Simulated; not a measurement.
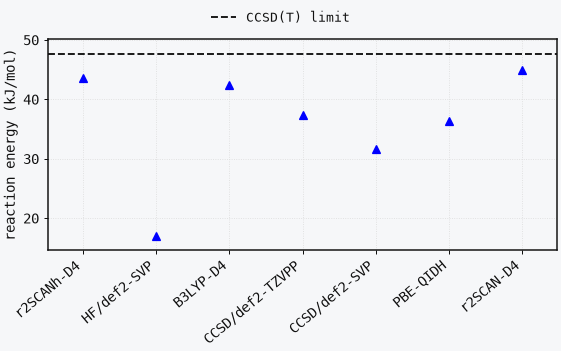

Electronic reaction energy of C₃H₁₀FInSi (CC(F)[SiH2][CH2][InH2]) + BNH₄ (BN) → C₂H₇BFN (BNC(C)F) + CH₇InSi ([SiH3][CH2][InH2]) (SMILES in brackets) at several levels (functionals in def2-TZVPP unless a basis is named), isolated molecules at PBE0-D4 triple-zeta geometries, minima by their frequencies, no zero-point or thermal terms. The line is frozen-core CCSD(T) at the basis limit (MP2 extrapolated from triple and quadruple zeta, plus CCSD(T) less MP2 in a smaller set). PBE-QIDH holds a correlation term that converges slowly with the basis, so part of the distance to the limit is basis error. No dispersion term is added to PBE-QIDH. The distance of HF/def2-SVP, CCSD/def2-TZVPP and CCSD/def2-SVP to the limit includes basis error. Core potentials past Kr. The limit lies 7.3 kJ/mol from CCSD(T)/def2-TZVPP, so the line itself is uncertain by a part of that.

What do zero-point energy and temperature add?

Answer. Zero-point change −3.8 kJ/mol; at 298.15 K and 1 bar the CCSD(T) limit plus thermal terms gives an enthalpy of reaction of 43.2 and a free energy of 34.5 kJ/mol (harmonic PBE0-D4 modes, ideal gas).

Give the values.

Answer.
| level | kJ/mol | less CCSD(T) limit |
| --- | --- | --- |
| r2SCANh-D4 | 43.6 | −4.0 |
| HF/def2-SVP | 17.0 | −30.6 |
| B3LYP-D4 | 42.4 | −5.3 |
| CCSD/def2-TZVPP | 37.4 | −10.2 |
| CCSD/def2-SVP | 31.6 | −16.0 |
| PBE-QIDH | 36.4 | −11.2 |
| r2SCAN-D4 | 44.9 | −2.7 |
| CCSD(T) limit | 47.6 | 0.0 |

Caveats: outer-core shells are correlated without core-valence functions, which makes the correlated values less sure; spin-orbit coupling is left out, and with In it can shift these values; one conformer of each flexible molecule.
